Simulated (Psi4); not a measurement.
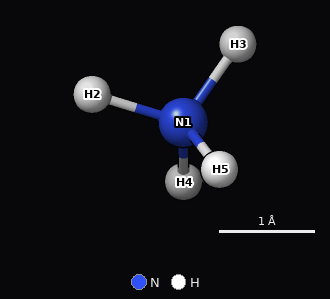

Fig. 1: The structure as given in the input (ball-and-stick view, seen at a tilt; atoms are numbered from 1 in the order of the input). Bond lengths as drawn: H–N 1.02 Å.

## NH$_{4}$ (charge +1): energy and gradient calculation

NH$_{4}$, charge +1, SMILES [NH4+], computed with BLYP/def2-TZVPP, RKS (Psi4 1.11).

The geometry comes from this level: PBE0-D4/def2-TZVP.

## Input file (calc.in)
```
memory 2200 MB

molecule {
  1 1
  N      0.000010     0.000010     0.000000
  H      0.453330    -0.447860     0.801010
  H     -0.972430     0.216180     0.235210
  H      0.023940    -0.633460    -0.803650
  H      0.495160     0.865130    -0.232580
  units angstrom
  symmetry c1
  no_reorient
  no_com
}

set puream true
set e_convergence 1e-09
set d_convergence 1e-08
set scf_type pk
set dft_radial_points 99
set dft_spherical_points 590

e, wfn = gradient("blyp/def2-TZVPP", return_wfn=True)
print_variables()
```

Machine: 1 thread of Intel Xeon @ 2.50GHz (Skylake/Cascade Lake), 189 GiB of memory available, shared host.

Run as:
```bash
psi4 -n 1 calc.in calc.out
```

## What the program printed
```
Psi4 1.11 release

gradient() will perform analytic gradient computation.

   => Loading Basis Set <=

    Name: DEF2-TZVPP
    Role: ORBITAL
    Keyword: BASIS

         ---------------------------------------------------------
                                   SCF
                              RKS Reference
                        1 Threads,   2098 MiB Core
         ---------------------------------------------------------

  ==> Geometry <==

    Molecular point group: c1
    Full point group: C1

    Geometry (in Angstrom), charge = 1, multiplicity = 1:

       Center              X                  Y                   Z               Mass
    ------------   -----------------  -----------------  -----------------  -----------------
         N            0.000010000000     0.000010000000     0.000000000000    14.003074004430
         H            0.453330000000    -0.447860000000     0.801010000000     1.007825032230
         H           -0.972430000000     0.216180000000     0.235210000000     1.007825032230
         H            0.023940000000    -0.633460000000    -0.803650000000     1.007825032230
         H            0.495160000000     0.865130000000    -0.232580000000     1.007825032230

  Running in c1 symmetry.

  Rotational constants: A =      5.98718  B =      5.98685  C =      5.98680 [cm^-1]
  Rotational constants: A = 179491.04910  B = 179481.29996  C = 179479.65766 [MHz]
  Nuclear repulsion =   16.375270078084789

  Charge       = 1
  Multiplicity = 1
  Electrons    = 10
  Nalpha       = 5
  Nbeta        = 5

  ==> Algorithm <==

  SCF Algorithm Type is PK.
  DIIS enabled.
  MOM disabled.
  Fractional occupation disabled.
  Guess Type is SAD.
  Energy threshold   = 1.00e-09
  Density threshold  = 1.00e-08
  Integral threshold = 1.00e-12

  ==> Primary Basis <==

  Basis Set: DEF2-TZVPP
    Blend: DEF2-TZVPP
    Number of shells: 35
    Number of basis functions: 87
    Number of Cartesian functions: 96
    Spherical Harmonics?: true
    Max angular momentum: 3

  ==> DFT Potential <==

   => LibXC <=

    Version 7.1.2

   => Composite Functional: BLYP <=

    BLYP GGA Exchange-Correlation Functional

    Deriv               =              1
    GGA                 =           TRUE
    Meta                =          FALSE

    Exchange Hybrid     =          FALSE
    MP2 Hybrid          =          FALSE

   => Exchange Functionals <=

    1.0000     XC_GGA_X_B88

   => Correlation Functionals <=

    1.0000     XC_GGA_C_LYP

   => LibXC Density Thresholds  <==

    XC_GGA_C_LYP:  1.00E-14
    XC_GGA_X_B88:  1.00E-15

   => Molecular Quadrature <=

    Radial Scheme          =       TREUTLER
    Pruning Scheme         =           NONE
    Nuclear Scheme         =       TREUTLER

    Blocking Scheme        =         OCTREE
    BS radius alpha        =              1
    Pruning alpha          =              1
    Radial Points          =             99
    Spherical Points       =            590
    Total Points           =         281389
    Total Blocks           =           2096
    Max Points             =            256
    Max Functions          =             87
    Weights Tolerance      =       1.00E-15

  ==> Integral Setup <==

  Using in-core PK algorithm.
   Calculation information:
      Number of atoms:                   5
      Number of AO shells:              35
      Number of primitives:             52
      Number of atomic orbitals:        96
      Number of basis functions:        87

      Integral cutoff                 1.00e-12
      Number of threads:                 1

  Performing in-core PK
  Using 14657412 doubles for integral storage.
  We computed 198765 shell quartets total.
  Whereas there are 198765 unique shell quartets.

  ==> DiskJK: Disk-Based J/K Matrices <==

    J tasked:                  Yes
    K tasked:                   No
    wK tasked:                  No
    Memory [MiB]:              880
    Schwarz Cutoff:          1E-12

  Cached 100.0% of DFT collocation blocks in 0.677 [GiB].

  Minimum eigenvalue in the overlap matrix is 6.5238935439E-04.
  Reciprocal condition number of the overlap matrix is 8.8213051455E-05.
    Using symmetric orthogonalization.

  ==> Pre-Iterations <==

  SCF Guess: Superposition of Atomic Densities via on-the-fly atomic UHF (no occupation information).

   -------------------------
    Irrep   Nso     Nmo
   -------------------------
     A         87      87
   -------------------------
    Total      87      87
   -------------------------

  ==> Iterations <==

                        Total Energy        Delta E     RMS |[F,P]|

   @RKS iter SAD:   -56.87345647722292   -5.68735e+01   0.00000e+00
   @RKS iter   1:   -56.68330242638327    1.90154e-01   8.86463e-03 DIIS/ADIIS
   @RKS iter   2:   -56.36213093652678    3.21171e-01   1.25597e-02 DIIS/ADIIS
   @RKS iter   3:   -56.89683967133436   -5.34709e-01   3.55241e-04 DIIS/ADIIS
   @RKS iter   4:   -56.89734494769371   -5.05276e-04   2.02153e-05 DIIS
   @RKS iter   5:   -56.89734577253382   -8.24840e-07   2.82064e-06 DIIS
   @RKS iter   6:   -56.89734579792825   -2.53944e-08   8.06507e-08 DIIS
   @RKS iter   7:   -56.89734579794606   -1.78133e-11   4.18722e-09 DIIS
  Energy and wave function converged.

  ==> Post-Iterations <==

   Electrons on quadrature grid:
      Ntotal   =   10.0000000770 ; deviation = 7.703e-08

    Orbital Energies [Eh]
    ---------------------

    Doubly Occupied:

       1A    -14.377062     2A     -1.160136     3A     -0.769123
       4A     -0.769109     5A     -0.769104

    Virtual:

       6A     -0.254894     7A     -0.173754     8A     -0.173751
       9A     -0.173747    10A     -0.029928    11A     -0.029926
      12A     -0.029919    13A      0.127361    14A      0.168115
      15A      0.168134    16A      0.172989    17A      0.172990
      18A      0.172992    19A      0.318652    20A      0.586920
      21A      0.586929    22A      0.586932    23A      0.786833
      24A      0.786839    25A      0.786840    26A      0.849226
      27A      0.849250    28A      0.849262    29A      0.983273
      30A      1.122624    31A      1.122641    32A      1.122647
      33A      1.180262    34A      1.180266    35A      1.711095
      36A      1.711139    37A      1.711148    38A      2.012080
      39A      2.110795    40A      2.501760    41A      2.501769
      42A      2.501808    43A      2.783946    44A      2.783965
      45A      2.787110    46A      2.787114    47A      2.787133
      48A      2.808000    49A      2.808002    50A      2.808014
      51A      2.967173    52A      2.967177    53A      2.967196
      54A      3.244432    55A      3.244473    56A      3.466564
      57A      3.480300    58A      3.480323    59A      3.480329
      60A      3.789171    61A      3.789179    62A      3.789198
      63A      3.828161    64A      3.828223    65A      3.828241
      66A      4.069624    67A      4.069630    68A      4.069664
      69A      4.289977    70A      4.290006    71A      4.574006
      72A      4.574009    73A      4.574021    74A      4.825957
      75A      5.154655    76A      5.154745    77A      5.367328
      78A      5.367389    79A      5.367399    80A      5.571672
      81A      5.571728    82A      5.571801    83A      6.060673
      84A      6.060735    85A      6.060741    86A      6.064111
      87A     32.163247

    Final Occupation by Irrep:
              A
    DOCC [     5 ]
    NA   [     5 ]
    NB   [     5 ]

  @RKS Final Energy:   -56.89734579794606

   => Energetics <=

    Nuclear Repulsion Energy =             16.3752700780847888
    One-Electron Energy =                -105.0231842657660764
    Two-Electron Energy =                  39.8668229356793020
    DFT Exchange-Correlation Energy =      -8.1162545459440683
    Empirical Dispersion Energy =           0.0000000000000000
    VV10 Nonlocal Energy =                  0.0000000000000000
    Total Energy =                        -56.8973457979460591

Computation Completed

Properties will be evaluated at   0.000000,   0.000000,   0.000000 [a0]

Properties computed using the SCF density matrix

 Multipole Moments:

 ------------------------------------------------------------------------------------
     Multipole            Electronic (a.u.)      Nuclear  (a.u.)        Total (a.u.)
 ------------------------------------------------------------------------------------

 L = 1.  Multiply by 2.5417464519 to convert [e a0] to [Debye]
 Dipole X            :         -0.0001325            0.0001323           -0.0000002
 Dipole Y            :         -0.0001203            0.0001134           -0.0000069
 Dipole Z            :          0.0000133           -0.0000189           -0.0000056
 Magnitude           :                                                    0.0000089

 ------------------------------------------------------------------------------------

	total time  =         12 seconds =       0.20 minutes

         ------------------------------------------------------------
                                   SCF GRAD
         ------------------------------------------------------------

  ==> Geometry <==

    Molecular point group: c1
    Full point group: C1

    Geometry (in Angstrom), charge = 1, multiplicity = 1:

       Center              X                  Y                   Z               Mass
    ------------   -----------------  -----------------  -----------------  -----------------
         N            0.000010000000     0.000010000000     0.000000000000    14.003074004430
         H            0.453330000000    -0.447860000000     0.801010000000     1.007825032230
         H           -0.972430000000     0.216180000000     0.235210000000     1.007825032230
         H            0.023940000000    -0.633460000000    -0.803650000000     1.007825032230
         H            0.495160000000     0.865130000000    -0.232580000000     1.007825032230

  Nuclear repulsion =   16.375270078084789

  ==> Basis Set <==

  Basis Set: DEF2-TZVPP
    Blend: DEF2-TZVPP
    Number of shells: 35
    Number of basis functions: 87
    Number of Cartesian functions: 96
    Spherical Harmonics?: true
    Max angular momentum: 3

  ==> DirectJKGrad: Integral-Direct SCF Gradients <==

    Gradient:                    1
    J tasked:                  Yes
    K tasked:                   No
    wK tasked:                  No
    Integrals threads:           1
    Schwarz Cutoff:          1E-12

  ==> DFT Potential <==

   => LibXC <=

    Version 7.1.2

   => Composite Functional: BLYP <=

    BLYP GGA Exchange-Correlation Functional

    Deriv               =              1
    GGA                 =           TRUE
    Meta                =          FALSE

    Exchange Hybrid     =          FALSE
    MP2 Hybrid          =          FALSE

   => Exchange Functionals <=

    1.0000     XC_GGA_X_B88

   => Correlation Functionals <=

    1.0000     XC_GGA_C_LYP

   => LibXC Density Thresholds  <==

    XC_GGA_C_LYP:  1.00E-14
    XC_GGA_X_B88:  1.00E-15

   => Molecular Quadrature <=

    Radial Scheme          =       TREUTLER
    Pruning Scheme         =           NONE
    Nuclear Scheme         =       TREUTLER

    Blocking Scheme        =         OCTREE
    BS radius alpha        =              1
    Pruning alpha          =              1
    Radial Points          =             99
    Spherical Points       =            590
    Total Points           =         281389
    Total Blocks           =           2096
    Max Points             =            256
    Max Functions          =             87
    Weights Tolerance      =       1.00E-15

  -Total Gradient:
     Atom            X                  Y                   Z
    ------   -----------------  -----------------  -----------------
       1        0.000001531790     0.000008322422     0.000003219375
       2       -0.002752543915     0.002710441933    -0.004863025596
       3        0.005905470314    -0.001309847322    -0.001428896562
       4       -0.000144029996     0.003837831936     0.004878296962
       5       -0.003010396640    -0.005246808237     0.001410437918

	total time  =          8 seconds =       0.13 minutes

  Variable Map:
  ----------------------------------------------------------------------------
  "CURRENT ENERGY"              =>     -56.897345797946
  "CURRENT REFERENCE ENERGY"    =>     -56.897345797946
  "DD SOLVATION ENERGY"         =>       0.000000000000
  "DFT FUNCTIONAL TOTAL ENERGY" =>     -56.897345797946
  "DFT TOTAL ENERGY"            =>     -56.897345797946
  "DFT VV10 ENERGY"             =>       0.000000000000
  "DFT XC ENERGY"               =>      -8.116254545944
  "GRID ELECTRONS ALPHA"        =>       5.000000038517
  "GRID ELECTRONS BETA"         =>       5.000000038517
  "GRID ELECTRONS TOTAL"        =>      10.000000077033
  "NUCLEAR REPULSION ENERGY"    =>      16.375270078085
  "ONE-ELECTRON ENERGY"         =>    -105.023184265766
  "PCM POLARIZATION ENERGY"     =>       0.000000000000
  "PE ENERGY"                   =>       0.000000000000
  "SCF ITERATION ENERGY"        =>     -56.897345797946
  "SCF ITERATIONS"              =>       7.000000000000
  "SCF TOTAL ENERGY"            =>     -56.897345797946
  "TWO-ELECTRON ENERGY"         =>      39.866822935679
  "XC GRID RADIAL POINTS"       =>      99.000000000000
  "XC GRID SPHERICAL POINTS"    =>     590.000000000000
  "XC GRID TOTAL POINTS"        =>  281389.000000000000

  Array Variable Map:
  ----------------------------------------------------------------------------
  "CURRENT DIPOLE"              =>      -0.000000174388 ... -0.000005604106 1 by 3
  "CURRENT GRADIENT"            =>       0.000001531790 ... 0.001410437918 5 by 3
  "DFT TOTAL GRADIENT"          =>       0.000001531790 ... 0.001410437918 5 by 3
  "SCF DIPOLE"                  =>      -0.000000174388 ... -0.000005604106 1 by 3
  "SCF TOTAL ENERGIES"          =>     -56.873456477223 ... -56.897345797946 1 by 8
  "SCF TOTAL GRADIENT"          =>       0.000001531790 ... 0.001410437918 5 by 3

    Psi4 run time: 0:00:20.51
```

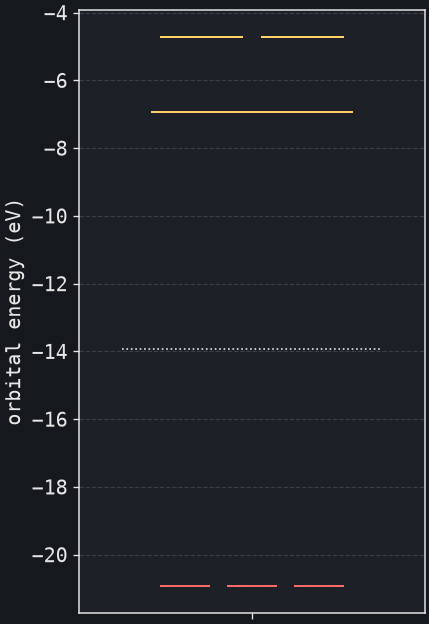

Fig. 2: Orbital energies near the frontier; the dotted line parts filled from empty levels, and levels within 0.02 eV of each other stand side by side. Highest filled −20.93 eV, lowest empty −6.94 eV, 13.99 eV apart.

## Results in brief

| quantity | value |
| --- | --- |
| outcome | converged |
| total energy | −56.897346 hartree |
| basis functions | 87 |
| largest force | 0.320 eV/Å |
| HOMO | −20.93 eV |
| LUMO | −6.94 eV |
| wall time | 23 s |
| peak memory | 1 GiB |
